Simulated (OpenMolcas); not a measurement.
## Excited-state calculation of C₂F₆ (part 1 of 3)

- system: C₂F₆, SMILES FC(F)(F)C(F)(F)F
- method: CASPT2/ANO-XS-VDZ, DKH2 (OpenMolcas 26.06)

Some settings of this run were made unusual or wrong on purpose. The geometry comes from this level: PBE0-D4/def2-TZVP.

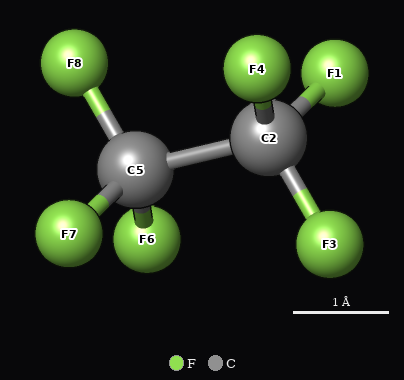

Figure 1. The structure as given in the input (ball-and-stick view, seen at a tilt; atoms are numbered from 1 in the order of the input). Bond lengths as drawn: C–C 1.55 Å and C–F 1.33 Å.

**The input**
```
>>> EXPORT MOLCAS_PRINT=2

&GATEWAY
  Coord
  8
  bohr
  F      2.01363547    -1.44991127     2.17696450
  C      1.25222702    -0.75078819    -0.10376486
  F      3.01613518     0.68272025    -1.15447148
  F      0.90434733    -2.79038849    -1.51408637
  C     -1.25226481     0.75073150     0.10372707
  F     -0.90139936     2.79617105     1.50490230
  F     -2.01951251     1.44034925    -2.17790936
  F     -3.01316831    -0.67888411     1.16465711
  Basis
  ANO-XS-VDZ
  Group
  NoSym
  RICD

&SEWARD
  Relativistic
  R02E00

&RASSCF
  FileOrb
  $CurrDir/step2.RasOrb
  Spin
  1
  Nactel
  2 0 0
  Inactive
  32
  Ras2
  2
  CIRoot
  3 3 1
  OrbListing
  Nothing

&CASPT2
  Multistate
  all
  Shift
  5
```

Hardware: 1 thread of Intel Xeon @ 2.50GHz (Skylake/Cascade Lake), 176 GiB of memory available, shared host.

Launch command:
```bash
export MOLCAS_MEM=1860
pymolcas step11.input > step11.log
```

**Output**
```
--- Start Module: gateway ---

                                              &GATEWAY

                       available to each process: 1.9 GB of memory, 1 thread

++    Symmetry information:
      ---------------------

                    Character Table for C1

                             E
                    a        1  x, y, xy, Rz, z, xz, Ry, yz, Rx, I
--

++    Basis set information:
      ----------------------

      Basis set label: F.ANO-XS...3S2P.

      Electronic valence basis set:
      ------------------
      Associated Effective Charge   9.000000 au
      Associated Actual Charge      9.000000 au
      Nuclear Model: Finite nucleus - Gaussian distribution
        Gaussian exponent, Xi/bohr**(-2):  5.35469E+08

      Shell  nPrim  nBasis  Cartesian Spherical Contaminant
         s       8       3        X
         p       4       2        X

      Basis set label: C.ANO-XS...3S2P.

      Electronic valence basis set:
      ------------------
      Associated Effective Charge   6.000000 au
      Associated Actual Charge      6.000000 au
      Nuclear Model: Finite nucleus - Gaussian distribution
        Gaussian exponent, Xi/bohr**(-2):  6.80775E+08

      Shell  nPrim  nBasis  Cartesian Spherical Contaminant
         s       8       3        X
         p       4       2        X

      Basis set label: F.ANO-XS...3S2P.

      Electronic valence basis set:
      ------------------
      Associated Effective Charge   9.000000 au
      Associated Actual Charge      9.000000 au
      Nuclear Model: Finite nucleus - Gaussian distribution
        Gaussian exponent, Xi/bohr**(-2):  5.35469E+08

      Shell  nPrim  nBasis  Cartesian Spherical Contaminant
         s       8       3        X
         p       4       2        X

      Basis set label: C.ANO-XS...3S2P.

      Electronic valence basis set:
      ------------------
      Associated Effective Charge   6.000000 au
      Associated Actual Charge      6.000000 au
      Nuclear Model: Finite nucleus - Gaussian distribution
        Gaussian exponent, Xi/bohr**(-2):  6.80775E+08

      Shell  nPrim  nBasis  Cartesian Spherical Contaminant
         s       8       3        X
         p       4       2        X

      Basis set label: F.ANO-XS...3S2P.

      Electronic valence basis set:
      ------------------
      Associated Effective Charge   9.000000 au
      Associated Actual Charge      9.000000 au
      Nuclear Model: Finite nucleus - Gaussian distribution
        Gaussian exponent, Xi/bohr**(-2):  5.35469E+08

      Shell  nPrim  nBasis  Cartesian Spherical Contaminant
         s       8       3        X
         p       4       2        X
--

++    Molecular structure info:
      -------------------------

                    ************************************************
                    **** Cartesian Coordinates / bohr, angstrom ****
                    ************************************************

     Center  Label                x              y              z                     x              y              z
        1      F1               2.013635      -1.449911       2.176964              1.065570      -0.767260       1.152000
        2      C2               1.252227      -0.750788      -0.103765              0.662650      -0.397300      -0.054910
        3      F3               3.016135       0.682720      -1.154471              1.596070       0.361280      -0.610920
        4      F4               0.904347      -2.790388      -1.514086              0.478560      -1.476610      -0.801220
        5      C5              -1.252265       0.750731       0.103727             -0.662670       0.397270       0.054890
        6      F6              -0.901399       2.796171       1.504902             -0.477000       1.479670       0.796360
        7      F7              -2.019513       1.440349      -2.177909             -1.068680       0.762200      -1.152500
        8      F8              -3.013168      -0.678884       1.164657             -1.594500      -0.359250       0.616310

                    ***************************************
                    *    InterNuclear Distances / bohr    *
                    ***************************************

               1 F1            2 C2            3 F3            4 F4            5 C5            6 F6
    1 F1       0.000000
    2 C2       2.504045        0.000000
    3 F3       4.080636        2.504057        0.000000
    4 F4       4.080595        2.503996        4.080619        0.000000
    5 C5       4.450533        2.927472        4.450497        4.450599        0.000000
    6 F6       5.194065        4.450487        5.185173        6.601868        2.504041        0.000000
    7 F7       6.601880        4.450555        5.194148        5.185437        2.504018        4.080629
    8 F8       5.185365        4.450580        6.601880        5.194328        2.504028        4.080606

               7 F7            8 F8
    7 F7       0.000000
    8 F8       4.080595        0.000000

                    *******************************************
                    *    InterNuclear Distances / angstrom    *
                    *******************************************

               1 F1            2 C2            3 F3            4 F4            5 C5            6 F6
    1 F1       0.000000
    2 C2       1.325084        0.000000
    3 F3       2.159379        1.325090        0.000000
    4 F4       2.159358        1.325058        2.159371        0.000000
    5 C5       2.355121        1.549152        2.355102        2.355155        0.000000
    6 F6       2.748581        2.355096        2.743875        3.493558        1.325081        0.000000
    7 F7       3.493564        2.355132        2.748625        2.744015        1.325069        2.159376
    8 F8       2.743977        2.355145        3.493565        2.748720        1.325074        2.159364

               7 F7            8 F8
    7 F7       0.000000
    8 F8       2.159358        0.000000

                    **************************************
                    *    Valence Bond Angles / degree    *
                    **************************************
                          Atom centers                 Phi
                      1 F1       2 C2       3 F3       109.14
                      1 F1       2 C2       4 F4       109.14
                      1 F1       2 C2       5 C5       109.80
                      3 F3       2 C2       4 F4       109.14
                      3 F3       2 C2       5 C5       109.80
                      4 F4       2 C2       5 C5       109.81
                      2 C2       5 C5       6 F6       109.80
                      2 C2       5 C5       7 F7       109.80
                      2 C2       5 C5       8 F8       109.80
                      6 F6       5 C5       7 F7       109.14
                      6 F6       5 C5       8 F8       109.14
                      7 F7       5 C5       8 F8       109.14

           ***************************************************************
           *              Valence Dihedral Angles / degree               *
           ***************************************************************
                    Atom centers                       Phi1     Phi2     Theta
           1 F1       2 C2       5 C5       6 F6        109.80   109.80    60.27
           1 F1       2 C2       5 C5       7 F7        109.80   109.80  -179.73
           1 F1       2 C2       5 C5       8 F8        109.80   109.80   -59.73
           3 F3       2 C2       5 C5       6 F6        109.80   109.80   -59.73
           3 F3       2 C2       5 C5       7 F7        109.80   109.80    60.27
           3 F3       2 C2       5 C5       8 F8        109.80   109.80  -179.72
           4 F4       2 C2       5 C5       6 F6        109.81   109.80  -179.73
           4 F4       2 C2       5 C5       7 F7        109.81   109.80   -59.73
           4 F4       2 C2       5 C5       8 F8        109.81   109.80    60.27
--

            Nuclear Potential Energy            464.04241191 au

--- Stop Module: gateway /rc=_RC_ALL_IS_WELL_ ---

--- Start Module: seward ---

                                              &SEWARD

                       available to each process: 1.9 GB of memory, 1 thread

               SEWARD will generate:
                  Multipole Moment integrals up to order  2
                  Kinetic Energy integrals
                  Nuclear Attraction integrals (finite nuclei - Gaussian type)
                  One-Electron Hamiltonian integrals
                  Velocity integrals
                  Relativistic Douglas-Kroll-Hess integrals:
                    - Parametrization         : EXP
                    - DKH order of Hamiltonian: 2
                    - DKH order of Properties : 0
                         - multipole moment operators
                         - electric potential operators
                         - contact operators
                  Orbital angular momentum around (  0.0000   0.0000   0.0000 )
                  Velocity quadrupole around (  0.0000   0.0000   0.0000 )
                  RI decomposed two-electron repulsion integrals stored Cholesky style
                   - acCD auxiliary basis
                   - CD Threshold:   1.00E-04

                   Integrals are discarded if absolute value <: 1.00E-14
                   Integral cutoff threshold is set to       <: 1.00E-16

            Nuclear Potential Energy            464.04241191 au

      Basis set specifications :
      Symmetry species         a
      Basis functions           72

--- Stop Module: seward /rc=_RC_ALL_IS_WELL_ ---
--- Module seward spent 1 second ---

--- Start Module: rasscf ---

                                              &RASSCF

                       available to each process: 1.9 GB of memory, 1 thread

      Header of the ONEINT file:
      --------------------------

      OrdInt status: non-squared

      Cartesian coordinates in angstrom:
      -----------------------------------------------------
      No.  Label        X            Y            Z
      -----------------------------------------------------
       1   F1         1.06557000  -0.76726000   1.15200000
       2   C2         0.66265000  -0.39730000  -0.05491000
       3   F3         1.59607000   0.36128000  -0.61092000
       4   F4         0.47856000  -1.47661000  -0.80122000
       5   C5        -0.66267000   0.39727000   0.05489000
       6   F6        -0.47700000   1.47967000   0.79636000
       7   F7        -1.06868000   0.76220000  -1.15250000
       8   F8        -1.59450000  -0.35925000   0.61631000
      -----------------------------------------------------
      Nuclear repulsion energy =  464.04241191

++    Wave function specifications:
      -----------------------------

      Number of closed shell electrons          64
      Number of electrons in active shells       2
      Max number of holes in RAS1 space          0
      Max nr of electrons in RAS3 space          0
      Number of inactive orbitals               32
      Number of active orbitals                  2
      Number of secondary orbitals              38
      Spin quantum number                      0.0
      State symmetry                             1
--

++    Orbital specifications:
      -----------------------

      Symmetry species                           1
                                                 a
      Frozen orbitals                            0
      Inactive orbitals                         32
      Active orbitals                            2
      RAS1 orbitals                              0
      RAS2 orbitals                              2
      RAS3 orbitals                              0
      Secondary orbitals                        38
      Deleted orbitals                           0
      Number of basis functions                 72
--

++    CI expansion specifications:
      ----------------------------

      Number of CSFs                             3
      Number of spin combinations                3
      Number of determinants                     4
      Number of root(s) required                 3
      Root chosen for geometry opt.              3
      CI roots used                              1     2     3
      weights                                0.333 0.333 0.333
      highest root included in the CI            3
      max. size of the explicit Hamiltonian      3
--

++    Optimization specifications:
      ----------------------------

      RASSCF algorithm: LK RI/DF
      Maximum number of macro iterations       200
      Maximum number of SX iterations          100
      Threshold for RASSCF energy            1.000E-08
      Threshold for max MO rotation          1.000E-01
      Threshold for max BLB element          1.000E-04
      Level shift parameter                  5.000E-01
      Make Quasi-Newton update
--

      The MO-coefficients are taken from the file:
      step2.RasOrb
      Title: RASSCF average (pseudo-natural) orbitals

      Total molecular charge    0.00

      ************************************************************************************************************************
      *                                            Wave function control section                                             *
      ************************************************************************************************************************
```

The OpenMolcas run behind this (8 atoms in its input) took 6.9 s (wall time) on one thread of Intel Xeon Platinum 8259CL (Skylake/Cascade Lake). The machine was shared with other jobs, which can slow a run.
